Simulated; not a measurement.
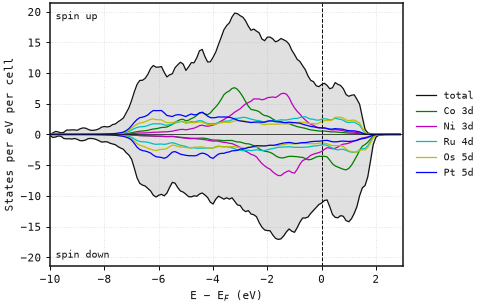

Density of states. Energies are counted from the Fermi level. The partial curves are projected on Löwdin-orthogonalised atomic shells. Spin-down states are drawn negative.

System: CoNiOsRuPt, space group P1, 20 atoms in the cell.

Space group P1 (No. 1). a = 6.932 Å, b = 6.968 Å, c = 7.007 Å, α = 106.85°, β = 115.22°, γ = 105.81°
```json
{"atom": "Co", "site": "1a", "symmetry": "1", "x": "0.2902", "y": "0.3934", "z": "0.0826"}
{"atom": "Co", "site": "1a", "symmetry": "1", "x": "0.8512", "y": "0.2989", "z": "0.9461"}
{"atom": "Co", "site": "1a", "symmetry": "1", "x": "0.2499", "y": "0.4938", "z": "0.7559"}
{"atom": "Co", "site": "1a", "symmetry": "1", "x": "0.9589", "y": "0.1127", "z": "0.6534"}
{"atom": "Ni", "site": "1a", "symmetry": "1", "x": "0.5494", "y": "0.8933", "z": "0.8535"}
{"atom": "Ni", "site": "1a", "symmetry": "1", "x": "0.0462", "y": "0.9109", "z": "0.3558"}
{"atom": "Ni", "site": "1a", "symmetry": "1", "x": "0.6114", "y": "0.8097", "z": "0.1980"}
{"atom": "Ni", "site": "1a", "symmetry": "1", "x": "0.8965", "y": "0.1970", "z": "0.3055"}
{"atom": "Ru", "site": "1a", "symmetry": "1", "x": "0.1836", "y": "0.5815", "z": "0.3892"}
{"atom": "Ru", "site": "1a", "symmetry": "1", "x": "0.7483", "y": "0.4898", "z": "0.2357"}
{"atom": "Ru", "site": "1a", "symmetry": "1", "x": "0.7931", "y": "0.3873", "z": "0.5996"}
{"atom": "Ru", "site": "1a", "symmetry": "1", "x": "0.4996", "y": "0.0039", "z": "0.5108"}
{"atom": "Os", "site": "1a", "symmetry": "1", "x": "0.6926", "y": "0.5932", "z": "0.8961"}
{"atom": "Os", "site": "1a", "symmetry": "1", "x": "0.4109", "y": "0.2050", "z": "0.7998"}
{"atom": "Os", "site": "1a", "symmetry": "1", "x": "0.3531", "y": "0.3067", "z": "0.4535"}
{"atom": "Os", "site": "1a", "symmetry": "1", "x": "0.4603", "y": "0.1128", "z": "0.1590"}
{"atom": "Pt", "site": "1a", "symmetry": "1", "x": "0.1098", "y": "0.8020", "z": "0.6977"}
{"atom": "Pt", "site": "1a", "symmetry": "1", "x": "0.6441", "y": "0.6997", "z": "0.5349"}
{"atom": "Pt", "site": "1a", "symmetry": "1", "x": "0.1591", "y": "0.6970", "z": "0.0574"}
{"atom": "Pt", "site": "1a", "symmetry": "1", "x": "0.9946", "y": "0.0115", "z": "0.0066"}
```

DFT r2SCAN, scalar-relativistic, plane waves, PAW, spin-polarised, 4×5×5 k mesh, 500 eV cutoff.

### What is the density of states at the Fermi level?

It is a metal. The density of states at the Fermi level is about 19 per eV and cell (mean within 0.25 eV), or 0.96 per atom.

### How spin-polarised are the states at the Fermi level?

At the Fermi level spin up gives about 8 and spin down about 11 states per eV, a polarisation (up − down)/(up + down) of about −0.2.

### Which states dominate at the Fermi level?

By projected weight, the states within 0.3 eV of the Fermi level are Ru 4d (20 %), Co 3d (20 %), Ni 3d (20 %) and Os 5d (20 %).

### What do the unequal spin channels mean for the moment?

The two spin channels differ: the cell has a net moment of 10.5 μB, with spin up in the majority.

The run may have settled in a state above the lowest, so this need not be the ground state. The structure was built from a prototype or by substitution, so it need not be a known phase. The k mesh is coarse for this system. Spin-orbit coupling is left out, which matters for Pt and Os.

The r2SCAN single point behind this (20 atoms in its input) took 7.6 min on 4 threads of AMD EPYC 9R45 (Zen 5), with a peak memory of 5.5 GiB. The command was `dft run input.yaml --threads 4 --pin off --max-ram 9216MiB --backend cpu --events-out ev --progress --plain --runs-dir out`. The host was shared, so the time is rough. The program was a development build.
